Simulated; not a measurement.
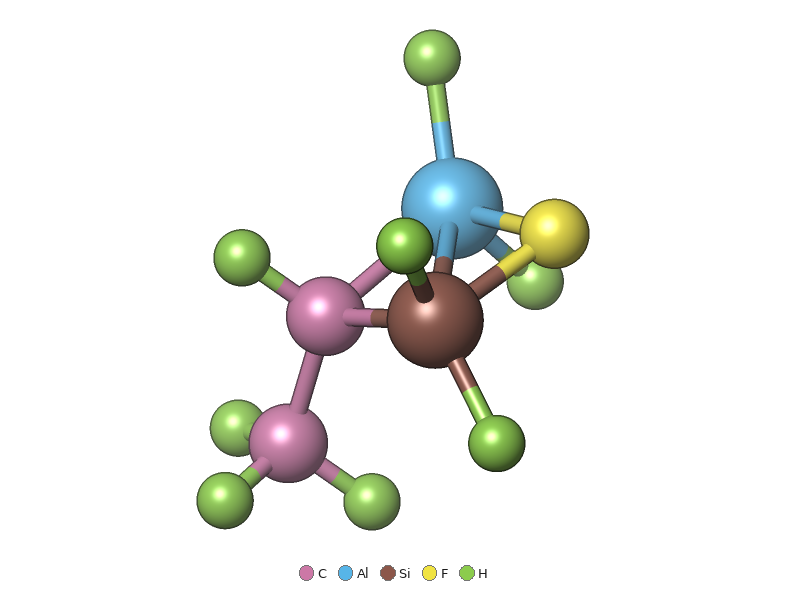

A ball-and-stick model of a molecule. Every bond is drawn as one stick, whatever its order.

Computed geometry: PBE0-D4/def2-TZVP optimisation.

Question: Which formula does it have?

Answer: C₂H₈AlFSi, 13 atoms: 2 carbon, 8 hydrogen, 1 aluminium, 1 fluorine and 1 silicon.

Question: Count the bonded pairs by element.

Answer: 4 C–H, 2 Al–H, 2 Si–H, 1 C–C, 1 Al–F, 1 C–Al, 1 F–Si, 1 Al–Si, 1 C–Si. Sticks follow a distance rule.

Question: What is the point group of this geometry?

Answer: C1.

More results for the same structure follow; atom numbers are the same in all pictures, views and colours differ.

Geometry

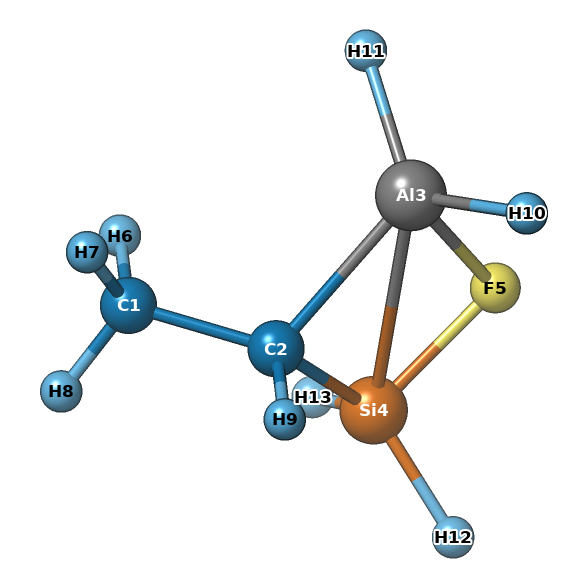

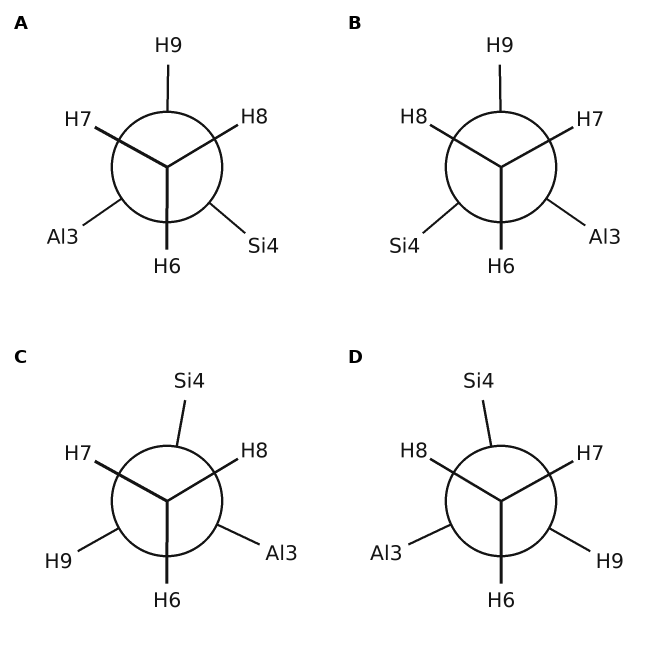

Distant atoms are faded towards the background colour. Bonds that would overlap in a projection are set slightly apart.

Question: Which Newman projection shows the view along C1–C2, with C1 in front?

Answer: A. The torsion angle H6–C1–C2–Si4 is −50°, synclinal (gauche).

Dipole moment

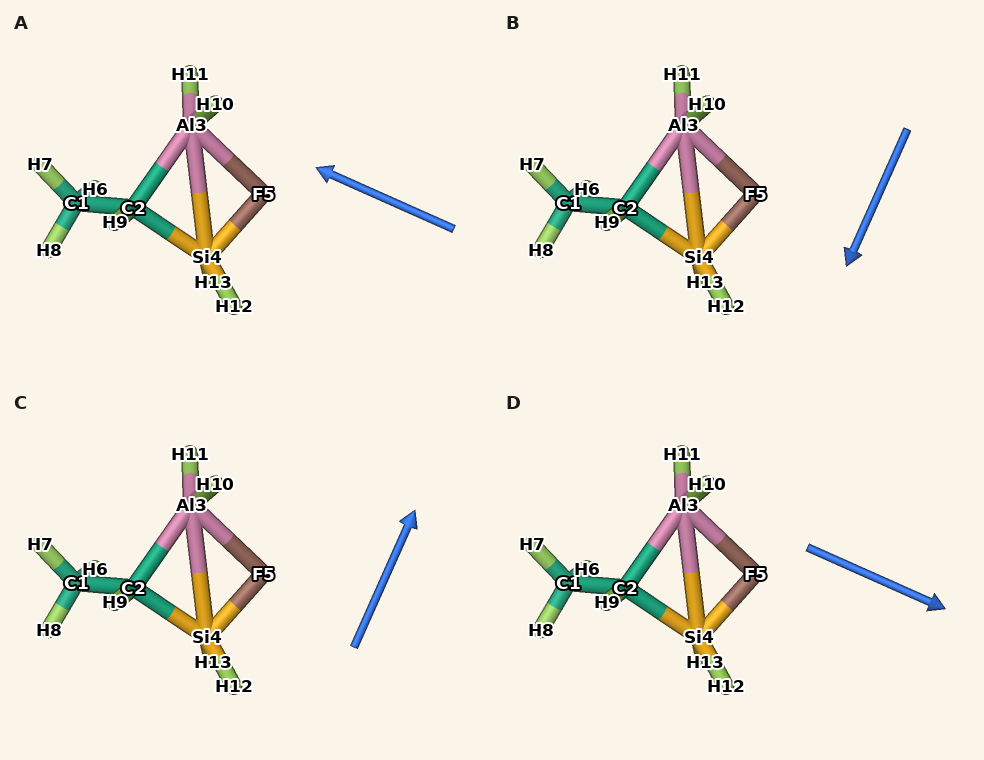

The same molecule four times, each with an arrow. Level of theory: RKS PBE0-D4/def2-TZVP.

Question: Which arrow points along the dipole moment, from the negative to the positive end?

Answer: B. The dipole moment is 2.44 D; it points from the side of H10, H11 to the side of H8 (the outermost atoms at the two ends).

Vibrations

Harmonic vibrations computed with RKS PBE0-D4/def2-TZVP at a stationary point of the same level.

Question: How many vibrational modes are there, and where do they lie?

Answer: 33 modes: 66, 162, 184, 215, 240, 370, 408, 452, 552, 582, 608, 700, 707, 740, 764, 867, 891, 961, 987, 1071, 1082, 1279, 1414, 1485, 1506, 1914, 1920, 2246, 2259, 3035, 3076, 3096, 3110 cm⁻¹.

Charges

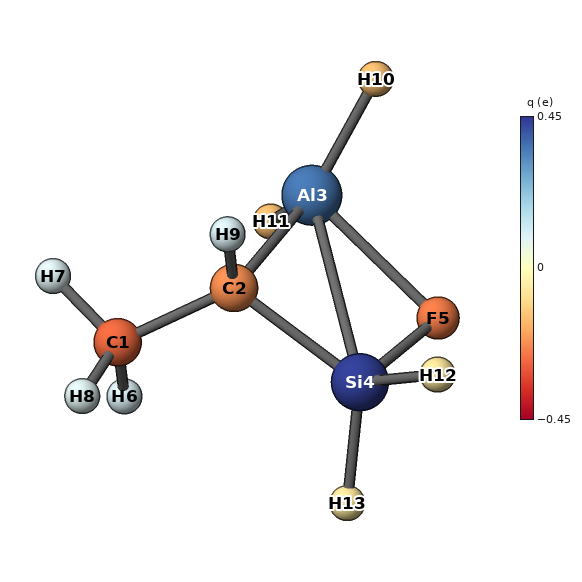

Atoms are coloured by their Mulliken charges. Properties computed with RKS PBE-D4/def2-TZVPP.

List the Mulliken charges.

| atom | value (e) |
| --- | --- |
| C1 | −0.27 |
| C2 | −0.22 |
| Al3 | 0.35 |
| Si4 | 0.43 |
| F5 | −0.24 |
| H6 | 0.09 |
| H7 | 0.09 |
| H8 | 0.08 |
| H9 | 0.09 |
| H10 | −0.14 |
| H11 | −0.14 |
| H12 | −0.06 |
| H13 | −0.06 |

Mulliken values depend strongly on the basis set and can even reverse the polarity of a bond.

Wall-clock times with 13 atoms in the input: PBE-D4/def2-TZVPP single point, 2.1 s; PBE0-D4/def2-TZVP relaxation, 25 s; PBE0-D4/def2-TZVP vibrational analysis, 2.7 min. They ran on 4 threads (processor not recorded). Each time covers all that its run computed. The program was a development build.
